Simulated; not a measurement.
# Calculations on CH8FNSi3

Part 1: Relaxation

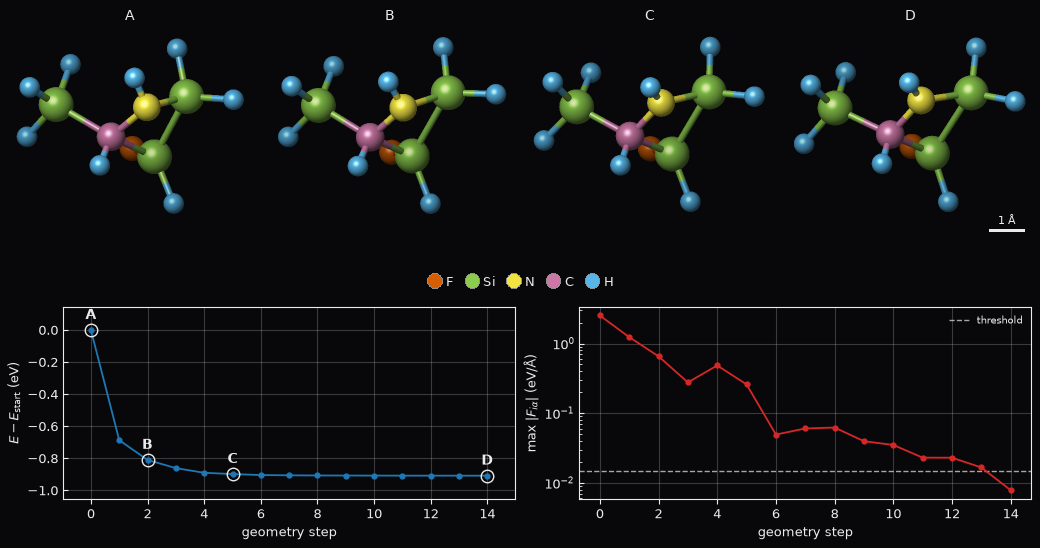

Frames of a relaxation of CH$_{8}$FNSi$_{3}$, marked on the history of the run. Style: ball-and-stick. Shown at a tilt.

The run was meant to prepare an end point of a later path (torsion) calculation, from a guessed geometry; whether the relaxed structure still is that end point isn't judged here.

Computed with RKS PBE0-D4/def2-SVP. Settings: no spin polarisation; force threshold 0.015 eV/Å; at most 40 steps.

> Describe the path.

An H atom moves most after the best rigid fit: 0.56 Å. Largest moves by element: H 0.56 Å, N 0.34 Å, Si 0.20 Å, F 0.12 Å, C 0.08 Å. Near-neighbour distances that change, for instance: Si–Si 2.188 → 2.331 Å, C–N 1.571 → 1.477 Å, C–Si 1.978 → 1.894 Å, F–Si 1.575 → 1.633 Å. Among the angles between lasting bonds that change: Si–N–H 110.6° → 130.2°, Si–N–C 99.2° → 111.2°, N–Si–H 104.2° → 115.3°. The energy falls by 0.908 eV in 14 geometry steps. The largest force component goes from 2.5 to 0.0078 eV/Å. From step 0 to 2: an H atom moves most (0.26 Å), energy −0.810 eV. From step 2 to 5: an H atom moves most (0.28 Å), energy −0.088 eV. From step 5 to 14: H atoms move most (0.18 Å), energy −0.010 eV.

```tsv
step	E − E(0), eV	largest force component, eV/Å
0	0.0000	2.5247
1	-0.6866	1.2366
2	-0.8098	0.6552
3	-0.8608	0.2766
4	-0.8898	0.4842
5	-0.8978	0.2586
6	-0.9039	0.0493
7	-0.9056	0.0604
8	-0.9065	0.0622
9	-0.9069	0.0396
10	-0.9073	0.0350
11	-0.9076	0.0230
12	-0.9077	0.0230
13	-0.9078	0.0166
14	-0.9078	0.0078
```

Part 2: Relaxation

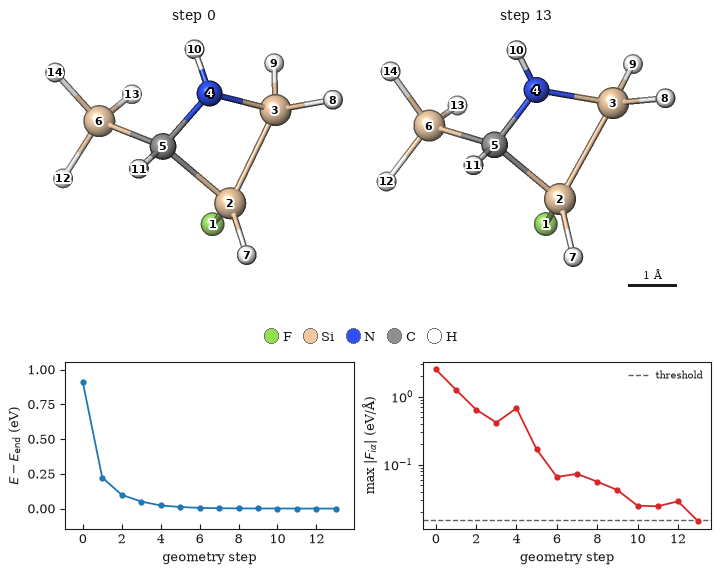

First and last geometry of a relaxation of CH$_{8}$FNSi$_{3}$, with the history of the run. The picture is a ball-and-stick view, seen at a tilt.

The run was meant to prepare an end point of a later path (torsion) calculation, from a guessed geometry; whether the relaxed structure still is that end point isn't judged here.

Theory: RKS PBE0-D4/def2-SVP.

The input:
```yaml
crystal:
  periodic: [false, false, false]
  atoms:
    - { symbol: F, position_ang: [-2.4067, 0.5778, 0.161] }
    - { symbol: Si, position_ang: [-1.0565, 1.3362, -0.1265] }
    - { symbol: Si, position_ang: [0.4655, 1.1845, 1.4385] }
    - { symbol: "N", position_ang: [1.4291, 0.4798, 0.1494] }
    - { symbol: C, position_ang: [0.2716, 0.0483, -0.8217] }
    - { symbol: Si, position_ang: [-0.316, -1.8393, -0.744] }
    - { symbol: H, position_ang: [-1.1445, 2.571, -0.9593] }
    - { symbol: H, position_ang: [1.2753, 2.408, 1.8877] }
    - { symbol: H, position_ang: [0.3533, 0.1478, 2.5294] }
    - { symbol: H, position_ang: [1.9819, -0.2699, 0.4961] }
    - { symbol: H, position_ang: [0.5062, 0.2797, -1.8273] }
    - { symbol: H, position_ang: [-1.50069, -2.04418, -1.63976] }
    - { symbol: H, position_ang: [-0.71966, -2.14655, 0.60972] }
    - { symbol: H, position_ang: [0.80165, -2.74828, -1.13385] }
basis:
  gaussian: { orbitals: def2-SVP }
hamiltonian:
  xc: pbe0
  dispersion: d4
relax:
  f_tol: 0.015
  max_steps: 40
```

Launched with:
```bash
dft run input.yaml --threads 2 --pin off --max-ram 3072MiB --backend cpu --events-out ev --progress --plain --runs-dir out
```

Read the history and describe the run.

It converged. The atom that moves furthest after the best rigid fit is H9 (0.57 Å). Largest moves by element: H 0.57 Å, N 0.35 Å, Si 0.21 Å, F 0.11 Å, C 0.08 Å. Some distances before and after: Si2–Si3 2.188 → 2.331 Å, N4–C5 1.571 → 1.477 Å, C5–Si6 1.978 → 1.894 Å, Si2–C5 1.976 → 1.911 Å. Bond angles that change, for instance: Si3–N4–H10 110.6° → 130.3°, Si3–N4–C5 99.2° → 111.2°, N4–Si3–H8 104.2° → 115.3°. The energy falls by 0.910 eV in 13 geometry steps. Largest force component: 2.5 eV/Å at the start, 0.015 eV/Å at the end. The run took 2.2 min on 2 threads of Arm Neoverse N1, on a shared host, peak memory 0.38 GiB.

Part 3: Path

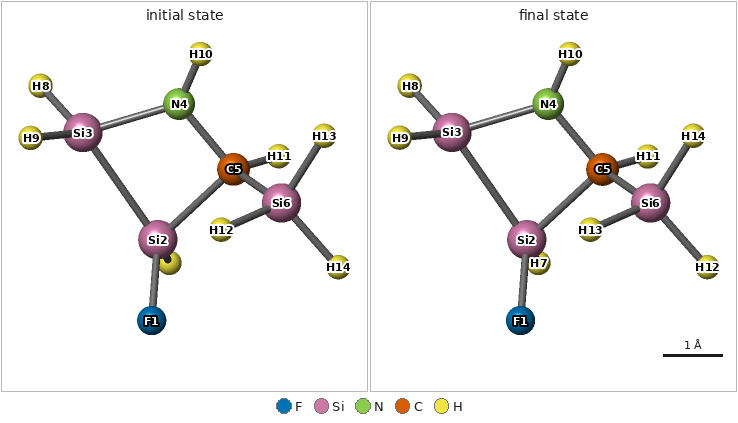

The two relaxed end points of a path for CH₈FNSi₃. A ball-and-stick model, seen at a tilt.

Level of theory: RKS PBE0-D4/def2-SVP.

Set-up: 9 movable images; climbing image; force threshold 0.05 eV/Å; iteration limit 28.

Start:
```xyz
14

F    -2.4821    0.5347    0.2334
Si   -1.0365    1.2269   -0.0802
Si    0.6252    1.2384    1.5551
N     1.2561    0.2151    0.2848
C     0.2476   -0.0093   -0.7703
Si   -0.3452   -1.8071   -0.8436
H    -1.3234    2.4068   -0.9460
H     1.4165    2.4813    1.8292
H     0.3687    0.5855    2.8798
H     2.1220   -0.3118    0.2370
H     0.5967    0.3081   -1.7741
H    -0.9654   -2.1943    0.4583
H     0.8353   -2.6989   -1.0813
H    -1.3286   -2.0047   -1.9532
```

End:
```xyz
14

F    -2.4413    0.4112    0.6139
Si   -1.0863    1.1794    0.1241
Si    0.7952    1.2082    1.5006
N     1.2740    0.2617    0.1100
C     0.1316    0.0299   -0.7966
Si   -0.3916   -1.7894   -0.8621
H    -1.5440    2.3750   -0.6408
H     1.5662    2.4764    1.7091
H     0.7624    0.4972    2.8200
H     2.1455   -0.2188   -0.0879
H     0.3164    0.4010   -1.8255
H    -1.5160   -1.9907   -1.8280
H    -0.8017   -2.2537    0.4963
H     0.7767   -2.6167   -1.3040
```

What barrier does the band find between them, and by what path?

The two ends have the same energy, and the highest point, image 5, lies 0.141 eV above the start. The motion is a rotation about the C5–Si6 bond by about 120°. No bond forms or breaks between the ends. Among the angles between lasting bonds that change up to the highest image: C5–Si6–H12 110.0° → 112.7°, N4–C5–Si6 112.7° → 115.2°. The band converged in 8 iterations. The largest component of the band force went from 7.1 to 0.031 eV/Å. The climbing image converged on the top of the path. Its vibrational analysis gives one imaginary mode (163i cm⁻¹), as a transition state must have.

Energies of the converged images:

| image | path (Å) | E (eV) |
| --- | --- | --- |
| 0 | 0.00 | 0.000 |
| 1 | 0.48 | 0.014 |
| 2 | 0.97 | 0.051 |
| 3 | 1.45 | 0.095 |
| 4 | 1.94 | 0.129 |
| 5 | 2.42 | 0.141 |
| 6 | 2.92 | 0.126 |
| 7 | 3.42 | 0.091 |
| 8 | 3.92 | 0.046 |
| 9 | 4.42 | 0.012 |
| 10 | 4.92 | 0.000 |

The geometry at the top of the path:

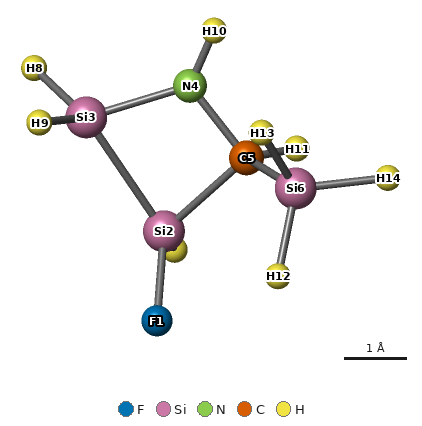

The run took 11 min on 2 threads of Arm Neoverse N1 (shared host), peak memory 0.42 GiB.
